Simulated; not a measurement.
# Calculations on CH6OSSi

**1. Relaxation**

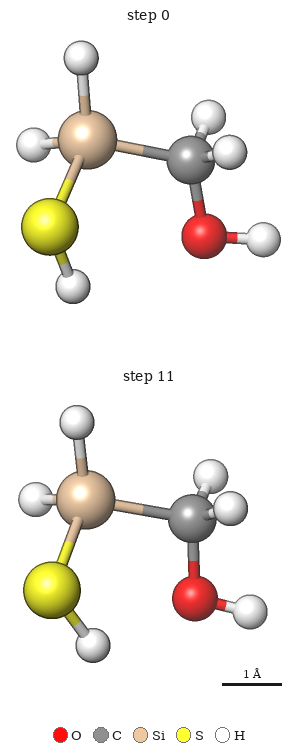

The structure of CH₆OSSi before (top) and after (bottom) a relaxation, at one scale.

The picture is a ball-and-stick view, seen at a tilt.

The run was meant to prepare an end point of a later path (torsion) calculation, from a guessed geometry; whether the relaxed structure still is that end point isn't judged here.

Level of theory: RKS PBE-D4/6-31G* in the program.

The input:
```yaml
crystal:
  periodic: [false, false, false]
  atoms:
    - { symbol: O, position_ang: [-0.7899, 0.8751, -1.1901] }
    - { symbol: C, position_ang: [-0.5875, 0.6828, 0.1896] }
    - { symbol: Si, position_ang: [0.257, -0.9106, 0.6304] }
    - { symbol: S, position_ang: [2.2391, -0.9863, -0.4048] }
    - { symbol: H, position_ang: [-1.2543, 1.7893, -1.2933] }
    - { symbol: H, position_ang: [0.0116, 1.5449, 0.5547] }
    - { symbol: H, position_ang: [-1.5229, 0.7189, 0.7092] }
    - { symbol: H, position_ang: [-0.4811, -2.0789, 0.2487] }
    - { symbol: H, position_ang: [0.559, -0.9485, 2.1474] }
    - { symbol: H, position_ang: [1.652, -0.7379, -1.5889] }
basis:
  gaussian: { orbitals: "6-31G*" }
hamiltonian:
  xc: pbe
  dispersion: d4
relax:
  f_tol: 0.015
  max_steps: 40
```

Launched with:
```bash
dft run input.yaml --threads 1 --pin off --max-ram 2048MiB --backend cpu --events-out ev --progress --plain --runs-dir out
```

What changed between the two?

After 11 geometry steps the energy has fallen by 0.315 eV. Largest force component: 2.3 eV/Å at the start, 0.0059 eV/Å at the end. The atom that moves furthest after the best rigid fit is H10 (0.34 Å). Largest moves by element: H 0.34 Å, O 0.17 Å, S 0.13 Å, C 0.05 Å, Si 0.05 Å. Near-neighbour distances that change, for instance: Si3–S4 2.237 → 2.158 Å, Si3–H8 1.434 → 1.501 Å, C2–Si3 1.856 → 1.910 Å, O1–H5 1.031 → 0.978 Å. Among the angles between lasting bonds that change: O1–C2–Si3 114.5° → 105.7°, O1–C2–H6 107.1° → 112.3°, S4–Si3–H8 107.8° → 112.6°.

**2. Relaxation**

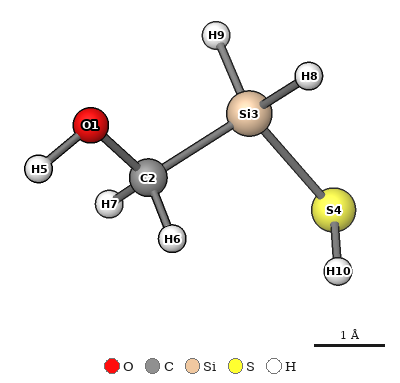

This is the input geometry for a relaxation of CH₆OSSi. Style: ball-and-stick. Shown at a tilt.

The run was meant to prepare an end point of a later path (torsion) calculation, from a guessed geometry; whether the relaxed structure still is that end point isn't judged here.

The calculation used an electronic-structure code, RKS PBE-D4/6-31G*.

Input file:
```yaml
crystal:
  periodic: [false, false, false]
  atoms:
    - { symbol: O, position_ang: [-0.7899, 0.8751, -1.1901] }
    - { symbol: C, position_ang: [-0.5875, 0.6828, 0.1896] }
    - { symbol: Si, position_ang: [0.257, -0.9106, 0.6304] }
    - { symbol: S, position_ang: [0.54285, -0.98539, 2.84823] }
    - { symbol: H, position_ang: [-1.2543, 1.7893, -1.2933] }
    - { symbol: H, position_ang: [0.0116, 1.5449, 0.5547] }
    - { symbol: H, position_ang: [-1.5229, 0.7189, 0.7092] }
    - { symbol: H, position_ang: [1.54329, -1.0699, 0.01763] }
    - { symbol: H, position_ang: [-0.65209, -2.10967, 0.27026] }
    - { symbol: H, position_ang: [1.14592, 0.21648, 2.83055] }
basis:
  gaussian: { orbitals: "6-31G*" }
hamiltonian:
  xc: pbe
  dispersion: d4
relax:
  f_tol: 0.015
  max_steps: 40
```

Run as
```bash
dft run input.yaml --threads 1 --pin off --max-ram 2048MiB --backend cpu --events-out ev --progress --plain --runs-dir out
```

Question: Predict the outcome.

Answer: After 8 geometry steps the energy has fallen by 0.312 eV. The largest force component goes from 1.8 to 0.0083 eV/Å. The atom that moves furthest after the best rigid fit is H10 (0.36 Å). By element the largest moves are H 0.36 Å, C 0.12 Å, O 0.11 Å, Si 0.08 Å, S 0.07 Å. Near-neighbour distances that change, for instance: Si3–S4 2.237 → 2.169 Å, Si3–H8 1.434 → 1.499 Å, O1–H5 1.031 → 0.978 Å, C2–Si3 1.856 → 1.908 Å. Bond angles that change, for instance: O1–C2–Si3 114.5° → 105.8°, O1–C2–H6 107.1° → 112.7°, Si3–S4–H10 90.8° → 95.8°.

History of the run:

```tsv
step	E − E(0), eV	largest force component, eV/Å
0	0.0000	1.8394
1	-0.2342	0.6863
2	-0.2798	0.6421
3	-0.3029	0.2451
4	-0.3061	0.1210
5	-0.3104	0.0838
6	-0.3118	0.0310
7	-0.3120	0.0303
8	-0.3121	0.0083
```

Final geometry:

```xyz
10

O    -0.7125    0.7990   -1.2130
C    -0.6497    0.7810    0.2172
Si    0.2195   -0.8540    0.6775
S     0.4864   -1.0248    2.8235
H    -1.2131    1.5972   -1.4768
H    -0.0805    1.6418    0.6330
H    -1.6525    0.7992    0.6958
H     1.5331   -0.9381   -0.0401
H    -0.6383   -2.0266    0.3210
H     1.4017   -0.0227    2.9291
```

The end point in the same view:

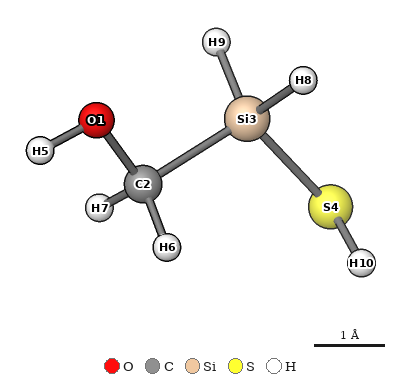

**3. Path**

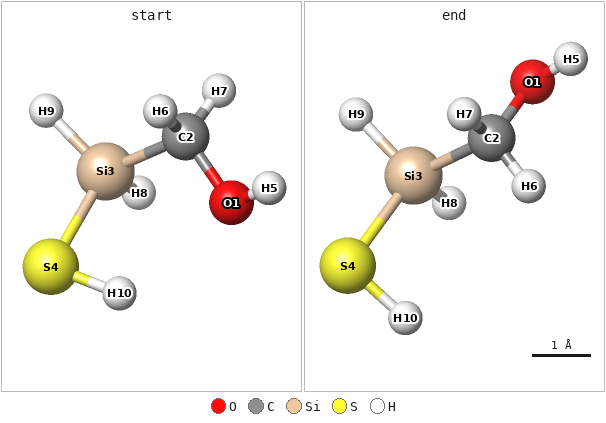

The two relaxed end points of a path for CH₆OSSi. The picture is a ball-and-stick view, seen at a tilt.

The calculation used RKS PBE-D4/6-31G*.

Run with 7 movable images; climbing image; force threshold 0.05 eV/Å; iteration limit 53.

Start:
```xyz
10

O    -0.6876    0.7415   -1.1972
C    -0.5888    0.7088    0.2349
Si    0.2918   -0.9330    0.6546
S     2.1283   -0.9854   -0.4777
H    -1.0322    1.6213   -1.4495
H     0.0062    1.5566    0.6350
H    -1.5862    0.7407    0.7251
H    -0.6199   -2.0802    0.3300
H     0.6556   -0.9954    2.1079
H     1.5157   -0.4260   -1.5602
```

End:
```xyz
10

O    -1.8591    0.7033   -0.0726
C    -0.4327    0.8158   -0.1206
Si    0.2399   -0.8920    0.4008
S     2.4064   -0.9453    0.3064
H    -2.2320    1.5855   -0.2724
H    -0.0563    1.0767   -1.1345
H    -0.0343    1.5842    0.5763
H    -0.3663   -1.9520   -0.4689
H    -0.0706   -1.1652    1.8384
H     2.4879   -0.8623   -1.0498
```

> Predict the minimum-energy path and its barrier.

The energy climbs by 2.57 kcal/mol to image 5 and then falls by 1.50 kcal/mol, so the end point sits at +1.07 kcal/mol. The motion is a rotation about the C2–Si3 bond by about 125°, with a turn of about 30° about Si3–S4. No bond forms or breaks between the ends. Bond angles that change up to the highest image, for instance: C2–Si3–S4 107.3° → 112.5°, S4–Si3–H9 107.5° → 102.8°. The band converged in 7 iterations. The largest component of the band force went from 6.1 to 0.022 eV/Å. The climbing image converged on the top of the path. Its vibrational analysis gives one imaginary mode (84i cm⁻¹), as a transition state must have.

Energies of the converged images:

```
image  path (Å)  E (kcal/mol)
    0      0.00          0.00
    1      0.52          0.22
    2      1.04          0.82
    3      1.55          1.62
    4      2.07          2.33
    5      2.59          2.57
    6      3.20          2.16
    7      3.81          1.43
    8      4.42          1.07
```

The geometry at the top of the path:

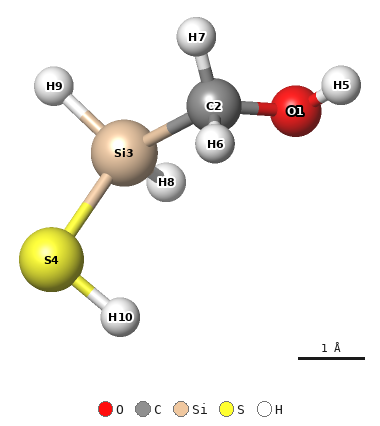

Wall times: PBE-D4/6-31G* relaxation (2 runs, 10 atoms), 29 to 39 s each; PBE-D4/6-31G* vibrational analysis, 94 s; PBE-D4/6-31G* path search (10 atoms), 2.4 min. They ran on one thread of Arm Neoverse V2. This isn't a like-for-like benchmark. The hosts were shared with other jobs. The program was a development build.
